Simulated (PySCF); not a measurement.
## Geometry relaxation of C2H10BIn

- system: C2H10BIn (InMe2(k2-BH4))
- method: B3LYP-D3(BJ)/def2-SVP geometry optimisation from the GFN2-xTB point and Hessian, gas phase (PySCF 2.14.0)

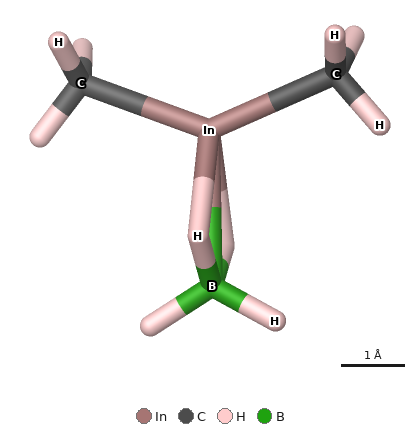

*The starting structure (stick view, seen at a tilt). Sticks mark near contacts.*

Bond lengths as drawn: B–H 1.18 to 1.27 Å, B–In 2.51 Å, C–H 1.09 Å, C–In 2.24 Å and H–In 2.06 to 2.07 Å.

Key numbers:

```json
{"quantity": "outcome", "value": "converged"}
{"quantity": "total energy", "value": "−297.194569 hartree"}
{"quantity": "hardware", "value": "1 CPU thread, shared host"}
{"quantity": "wall time", "value": "61 s"}
{"quantity": "peak memory", "value": "0.58 GiB"}
```

The input:
```
{"job": {"xc": "B3LYP", "basis": "def2-SVP", "kind": "refine"}, "charge": 0, "multiplicity": 1}
In     0.249836    -0.187991     0.161511
C     -0.330640    -0.671073     2.267955
H     -0.303476    -1.748076     2.428414
H     -1.341519    -0.300357     2.429918
H      0.353004    -0.186572     2.964066
C      1.989961    -0.600088    -1.183914
H      1.772952    -0.157335    -2.154685
H      2.132746    -1.674398    -1.293718
H      2.896354    -0.157223    -0.772999
B     -1.520648     1.164183    -0.997436
H     -2.509950     1.464728    -0.423107
H     -1.376102     1.508461    -2.119608
H     -1.462156    -0.102635    -0.991228
H     -0.551048     1.647914    -0.337333
```

The first line tells a small driver script what to run in PySCF; the rest is the geometry in Å.

Launched with:
```bash
OMP_NUM_THREADS=1 python <driver script> task.json out
```

The program's output:
```
step      E/eV     max force
  0     -8086.97079   0.9152
  1     -8087.06919   0.2639
  2     -8087.07470   0.1057
  3     -8087.07465   0.0978
  4     -8087.07475   0.1444
  5     -8087.07367   0.1281
  6     -8087.07613   0.0096
```

Trajectory as extended XYZ (Å, eV, eV/Å), 7 frames, from step=0 to step=6:
```
14
Properties=species:S:1:pos:R:3:forces:R:3 step=0 energy=-8086.97079
In    0.2498   -0.1880    0.1615    0.1520  -0.1190   0.1000
C    -0.3306   -0.6711    2.2680    0.1290   0.2460  -0.8720
H    -0.3035   -1.7481    2.4284    0.0440  -0.3530  -0.0180
H    -1.3415   -0.3004    2.4299   -0.3130   0.1250   0.0320
H     0.3530   -0.1866    2.9641    0.2640   0.1760   0.1650
C     1.9900   -0.6001   -1.1839   -0.7610   0.2240   0.4540
H     1.7730   -0.1573   -2.1547   -0.0820   0.1450  -0.2960
H     2.1327   -1.6744   -1.2937   -0.0060  -0.3550   0.0220
H     2.8964   -0.1572   -0.7730    0.2520   0.1590   0.1990
B    -1.5206    1.1642   -0.9974    0.4190  -0.3210   0.2790
H    -2.5099    1.4647   -0.4231   -0.5730   0.1580   0.3800
H    -1.3761    1.5085   -2.1196    0.1290   0.1840  -0.6700
H    -1.4622   -0.1026   -0.9912    0.0600  -0.3550   0.0310
H    -0.5510    1.6479   -0.3373    0.2870   0.0880   0.1940
14
Properties=species:S:1:pos:R:3:forces:R:3 step=1 energy=-8087.06919
In    0.2574   -0.2031    0.1660    0.1920  -0.1320   0.1240
C    -0.3364   -0.6393    2.2031   -0.0570  -0.0570   0.1970
H    -0.3664   -1.7279    2.3862    0.0200   0.1220  -0.0840
H    -1.3385   -0.2184    2.3811    0.0720  -0.0220  -0.0370
H     0.3723   -0.1919    2.9215   -0.0430  -0.0240  -0.1160
C     1.9280   -0.5676   -1.1645    0.1470  -0.0470  -0.1120
H     1.7219   -0.0945   -2.1366   -0.0170  -0.0130   0.0550
H     2.0838   -1.6492   -1.3184   -0.0670   0.0930   0.0520
H     2.8591   -0.1448   -0.7507   -0.1080  -0.0140   0.0120
B    -1.4704    1.1140   -0.9640   -0.0570   0.0370  -0.0420
H    -2.4904    1.4235   -0.3849    0.0530  -0.0360   0.0240
H    -1.3263    1.4642   -2.1165    0.0410  -0.0360   0.0400
H    -1.4080   -0.1774   -0.9529   -0.0780   0.1040  -0.0500
H    -0.4868    1.6120   -0.2916   -0.0990   0.0240  -0.0650
14
Properties=species:S:1:pos:R:3:forces:R:3 step=2 energy=-8087.07470
In    0.2675   -0.1965    0.1731    0.0160  -0.0460   0.0120
C    -0.3334   -0.6439    2.2033   -0.0140  -0.0280   0.1010
H    -0.2667   -1.7267    2.3942    0.0020   0.0500  -0.0250
H    -1.3696   -0.3087    2.3549    0.0290  -0.0010  -0.0190
H     0.3241   -0.1234    2.9184   -0.0240  -0.0170  -0.0580
C     1.9255   -0.5794   -1.1638    0.0880  -0.0110  -0.0500
H     1.7189   -0.1132   -2.1378   -0.0110  -0.0050   0.0270
H     2.0630   -1.6637   -1.3004   -0.0230   0.0380   0.0180
H     2.8566   -0.1605   -0.7496   -0.0570  -0.0130  -0.0030
B    -1.4725    1.1276   -0.9657   -0.0190   0.0320  -0.0120
H    -2.4856    1.4416   -0.3762    0.0410  -0.0200  -0.0020
H    -1.3195    1.4868   -2.1145    0.0140  -0.0220   0.0390
H    -1.4225   -0.1580   -0.9660    0.0110   0.0350   0.0080
H    -0.4865    1.6175   -0.2921   -0.0530   0.0090  -0.0350
14
Properties=species:S:1:pos:R:3:forces:R:3 step=3 energy=-8087.07465
In    0.2665   -0.2237    0.1726   -0.0310   0.0910  -0.0180
C    -0.3394   -0.6477    2.2076    0.0060   0.0140  -0.0250
H    -0.3646   -1.7341    2.3750   -0.0020  -0.0090   0.0130
H    -1.3376   -0.2222    2.3793    0.0070  -0.0040  -0.0050
H     0.3796   -0.1972    2.9073   -0.0020  -0.0070   0.0180
C     1.9315   -0.5712   -1.1672   -0.0290  -0.0080   0.0240
H     1.7021   -0.1267   -2.1446   -0.0060   0.0070  -0.0110
H     2.1006   -1.6515   -1.2811    0.0140  -0.0120  -0.0110
H     2.8416   -0.1115   -0.7562    0.0200   0.0030   0.0000
B    -1.4695    1.1267   -0.9645   -0.0090  -0.0320  -0.0080
H    -2.4874    1.4252   -0.3782    0.0020   0.0000  -0.0100
H    -1.3174    1.4653   -2.1185   -0.0090   0.0010   0.0070
H    -1.4100   -0.1604   -0.9545   -0.0150   0.0030  -0.0100
H    -0.4967    1.6285   -0.2991    0.0550  -0.0480   0.0370
14
Properties=species:S:1:pos:R:3:forces:R:3 step=4 energy=-8087.07475
In    0.2804   -0.2051    0.1828   -0.0240  -0.0230  -0.0200
C    -0.3439   -0.6440    2.2100   -0.0200  -0.0140   0.0660
H    -0.4310   -1.7356    2.3514    0.0080   0.1440  -0.0070
H    -1.3217   -0.1659    2.3865    0.1260  -0.0690  -0.0050
H     0.4000   -0.2497    2.9233   -0.1000  -0.0540  -0.0580
C     1.9345   -0.5602   -1.1702   -0.0230   0.0060   0.0180
H     1.6800   -0.1411   -2.1536    0.0090  -0.0070   0.0110
H     2.1201   -1.6403   -1.2620    0.0090   0.0040  -0.0090
H     2.8438   -0.0754   -0.7853   -0.0010  -0.0050  -0.0090
B    -1.4689    1.1086   -0.9649    0.0190   0.0100   0.0110
H    -2.4803    1.4204   -0.3762   -0.0160   0.0080   0.0020
H    -1.3095    1.4561   -2.1140   -0.0060   0.0100  -0.0140
H    -1.4155   -0.1728   -0.9554    0.0230  -0.0310   0.0150
H    -0.4889    1.6047   -0.2944   -0.0050   0.0200  -0.0020
14
Properties=species:S:1:pos:R:3:forces:R:3 step=5 energy=-8087.07367
In    0.2763   -0.1918    0.1801    0.0420  -0.1170   0.0310
C    -0.3387   -0.6395    2.2076    0.0280   0.0200  -0.0820
H    -0.3344   -1.7233    2.3742    0.0020  -0.1130   0.0060
H    -1.3503   -0.2488    2.3612   -0.1060   0.0440   0.0160
H     0.3465   -0.1727    2.9258    0.0730   0.0540   0.0540
C     1.9276   -0.5690   -1.1686   -0.0110   0.0160  -0.0040
H     1.6996   -0.1085   -2.1392    0.0030   0.0040  -0.0120
H     2.0754   -1.6505   -1.2996   -0.0090  -0.0180   0.0060
H     2.8526   -0.1346   -0.7636    0.0180   0.0110   0.0080
B    -1.4687    1.1113   -0.9647    0.0130   0.0360   0.0110
H    -2.4762    1.4299   -0.3742   -0.0150   0.0050   0.0140
H    -1.3091    1.4670   -2.1107    0.0060   0.0060  -0.0200
H    -1.4197   -0.1695   -0.9592    0.0150  -0.0200   0.0100
H    -0.4816    1.5996   -0.2912   -0.0600   0.0700  -0.0380
14
Properties=species:S:1:pos:R:3:forces:R:3 step=6 energy=-8087.07613
In    0.2768   -0.2106    0.1794   -0.0050   0.0080  -0.0020
C    -0.3423   -0.6416    2.2086    0.0010  -0.0080   0.0000
H    -0.3938   -1.7294    2.3648    0.0000   0.0080   0.0000
H    -1.3333   -0.1979    2.3756    0.0030  -0.0010   0.0010
H     0.3777   -0.2165    2.9233    0.0000   0.0000  -0.0020
C     1.9325   -0.5654   -1.1695   -0.0040   0.0030   0.0000
H     1.6929   -0.1200   -2.1445    0.0000   0.0010  -0.0040
H     2.1022   -1.6454   -1.2880   -0.0010  -0.0060   0.0000
H     2.8487   -0.1064   -0.7704    0.0040   0.0030   0.0040
B    -1.4676    1.1133   -0.9631    0.0000  -0.0040   0.0030
H    -2.4803    1.4200   -0.3727    0.0000   0.0000  -0.0020
H    -1.3171    1.4577   -2.1150    0.0000   0.0010   0.0000
H    -1.4098   -0.1715   -0.9526    0.0010   0.0040   0.0000
H    -0.4873    1.6133   -0.2980    0.0020  -0.0070   0.0020
```

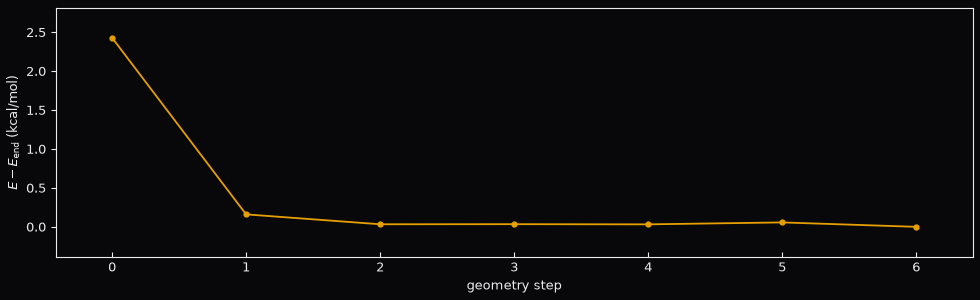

*Progress of the relaxation, step by step (steps are counted from 0).*

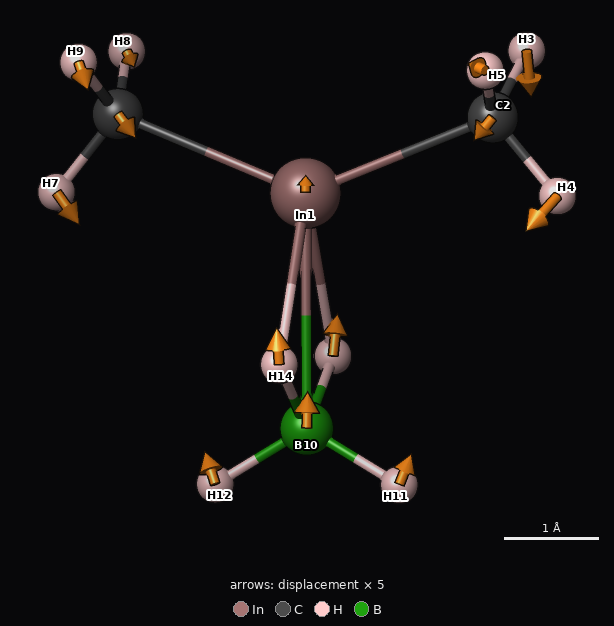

*The starting structure with the displacements as orange arrows, magnified 5 times (ball-and-stick view, seen at a tilt). The two geometries are laid on each other by the best rigid fit.*

Over 6 geometry steps the energy falls by 2.43 kcal/mol. Largest force component: 0.87 eV/Å at the start, 0.008 eV/Å at the end. The largest moves after the best rigid fit, 0.12 Å, are those of H3 and H4. By element the largest moves are H 0.12 Å, B 0.08 Å, C 0.07 Å, In 0.04 Å. Among the contacts that change: In1–C2 2.238 → 2.165 Å, In1–B10 2.511 → 2.470 Å, In1–H13 2.066 → 2.032 Å, In1–H14 2.064 → 2.034 Å. Among the angles that change: C2–In1–C6 136.7° → 140.4°, H13–In1–H14 60.5° → 62.6°. (Atoms are counted from 1 in the order of the input.)

Hardware: one thread of Arm Neoverse V1. The machine was shared with other jobs.
